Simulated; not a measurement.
CH₆BBrOSi: several calculations on one system

**1. Relaxation**

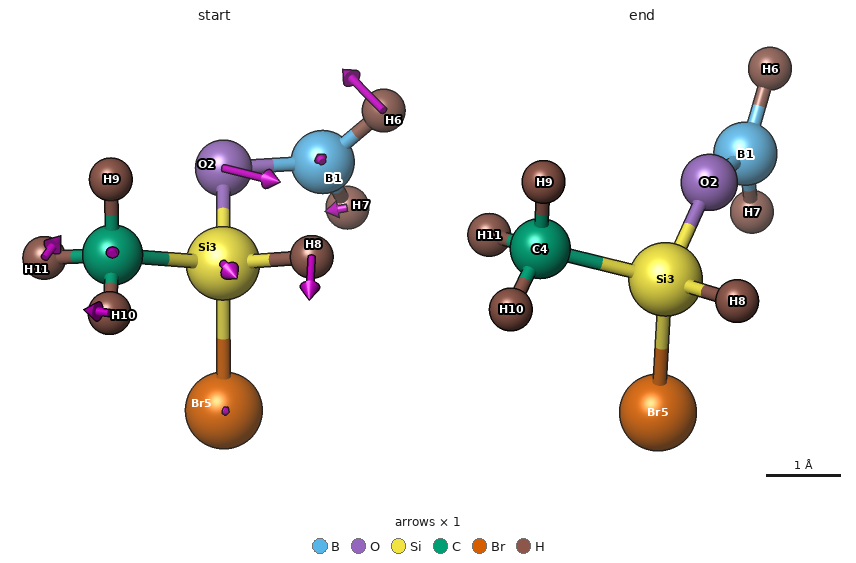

The structure of CH6BBrOSi before (left) and after (right) a relaxation, at one scale. The purple arrows give the displacements, at their true length.

A ball-and-stick model, seen from a free direction.

The run was meant to prepare an end point of a later path (hydrogen shift) calculation, from a guessed geometry; whether the relaxed structure still is that end point isn't judged here.

Computed with RKS B3LYP/def2-SVP. Set-up: no spin polarisation; force threshold 0.02 eV/Å; at most 50 steps.

> What changed between the two?

After 15 accepted moves (17 points after the start) the energy has fallen by 1.017 eV. Largest force component: 4.1 eV/Å at the start, 0.016 eV/Å at the end. The line search rejected the trial steps at points 8, 12 of the run, counted from 0. The atom that moves furthest after the best rigid fit is H6 (1.05 Å). Largest moves by element: H 1.05 Å, O 1.02 Å, Si 0.46 Å, C 0.18 Å, B 0.18 Å, Br 0.10 Å. Near-neighbour distances that change, for instance: B1–Si3 2.490 → 2.871 Å, C4–H11 1.179 → 1.101 Å, B1–O2 1.423 → 1.350 Å, Si3–H8 1.542 → 1.482 Å. Bond angles that change, for instance: B1–O2–Si3 104.9° → 143.4°, C4–Si3–H8 104.1° → 113.5°, O2–B1–H6 125.7° → 117.6°. Among other motions, groups turn about B1–O2 by about 90°, O2–Si3 by about 75°. The run took 41 s on 2 threads of Intel(R) Xeon(R) 6975P-C (Granite Rapids), with other jobs on the host, peak memory 0.33 GiB.

**2. Relaxation**

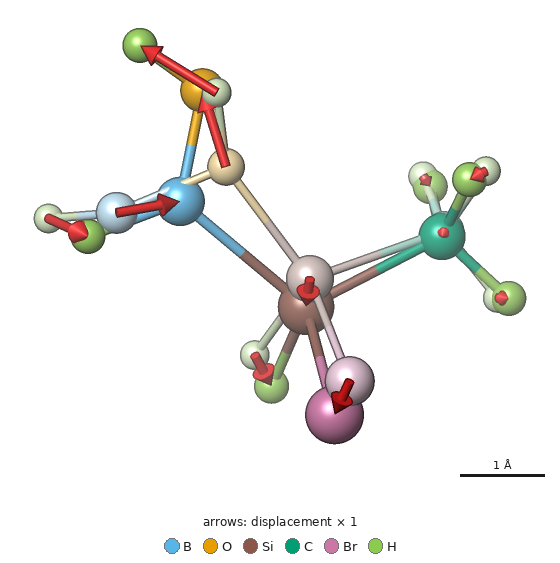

This is a relaxation of CH6BBrOSi. The starting structure is drawn faded, the final one solid; red arrows show the displacements, at their true length. The two geometries are superimposed by the best rigid fit.

A ball-and-stick model, seen from a free direction.

The run was meant to prepare an end point of a later path (hydrogen shift) calculation, from a guessed geometry; whether the relaxed structure still is that end point isn't judged here.

Method: RKS B3LYP/def2-SVP. Settings: no spin polarisation; force threshold 0.02 eV/Å; at most 50 steps.

Q: What happened in the run?

A: The atom that moves furthest after the best rigid fit is an H atom (1.08 Å). By element the largest moves are H 1.08 Å, O 0.95 Å, B 0.81 Å, Br 0.50 Å, Si 0.43 Å, C 0.11 Å. Some distances before and after: O–Si 1.709 → 2.925 Å, B–Si 2.490 → 2.032 Å, C–H 1.179 → 1.101 Å, B–O 1.423 → 1.351 Å. New bonds form, among them: B–Si (2.49 → 2.03 Å). Bonds break, among them: O–Si (1.71 → 2.92 Å). Among the angles between lasting bonds that change: B–O–H 101.3° → 114.0°, H–C–H 114.8° → 108.4°, Si–C–H 104.5° → 110.7°. Among other motions, groups turn about B–O by about 100°. Over 23 geometry steps the energy falls by 135.8 kcal/mol. Largest force component: 4.3 eV/Å at the start, 0.016 eV/Å at the end.

**3. Path**

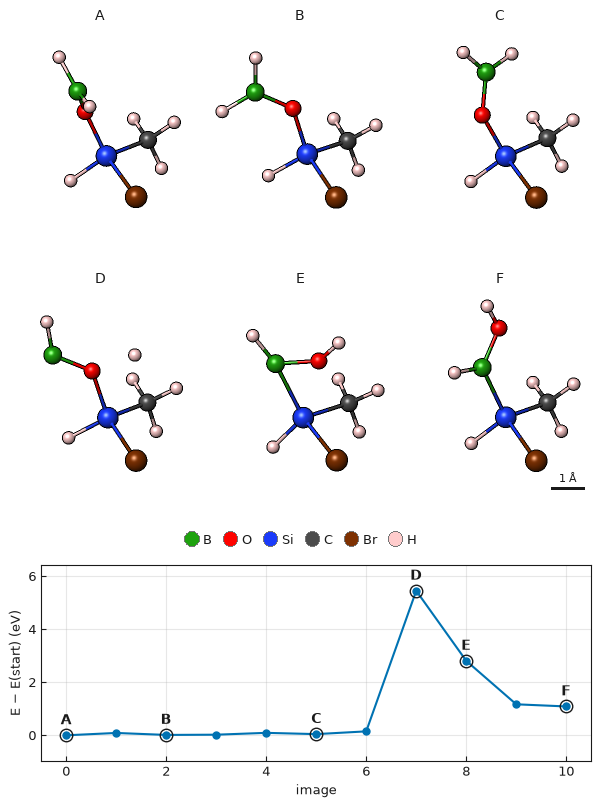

A nudged-elastic-band calculation for CH6BBrOSi. Images are numbered from 0 (start) to 10 (end). Frames A to F are images 0, 2, 5, 7, 8, 10. The picture is a ball-and-stick view, seen from a free direction.

All numbers below come from an electronic-structure code, RKS B3LYP/def2-SVP. Set-up: 9 movable images; climbing image; force threshold 0.05 eV/Å; iteration limit 60; starting path through a guess of the saddle point.

**What happens along the path, and what is the barrier?**

The path has more than one stage, and so few images may leave a stage unresolved. Breaking: B–H (1.21 → 1.96 Å), O–Si (1.67 → 2.92 Å). Forming: B–Si (2.87 → 2.03 Å), H–O (2.22 → 0.97 Å). Forward barrier 5.45 eV, backward barrier 4.36 eV, with image 7 at the top; the reaction energy is +1.09 eV. The band converged in 46 iterations. The largest component of the band force went from 9.2 to 0.037 eV/Å. The climbing image converged on the top of the path. Its vibrational analysis gives one imaginary mode (694i cm⁻¹), as a transition state must have.
